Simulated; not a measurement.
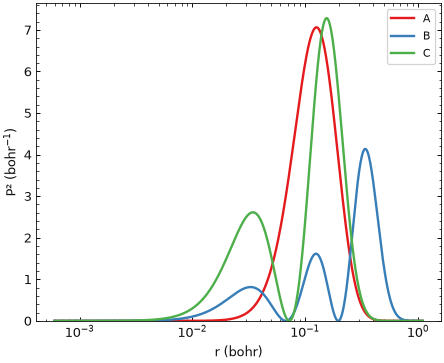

Po⁴⁸⁺ (Z = 84, 36 electrons) in the configuration [Kr]. Method: scalar-relativistic Kohn-Sham, PBE, spin-polarised, spherical densities, finite nucleus; computed with the in-house radial solver.

The plot shows the radial probability densities P² of 3p, 4p and 3d.

**Which curve belongs to which orbital?**

A is 3d; B is 4p; C is 3p. 3d: outer maximum at 0.126 bohr, ⟨r⟩ = 0.152 bohr, 0 nodes, eigenvalue −5069 eV; 3p: outer maximum at 0.155 bohr, ⟨r⟩ = 0.168 bohr, 1 node, eigenvalue −5746 eV; 4p: outer maximum at 0.342 bohr, ⟨r⟩ = 0.346 bohr, 2 nodes, eigenvalue −2765 eV.

The run behind this needed 0.25 s (wall time) on one thread (processor not recorded).
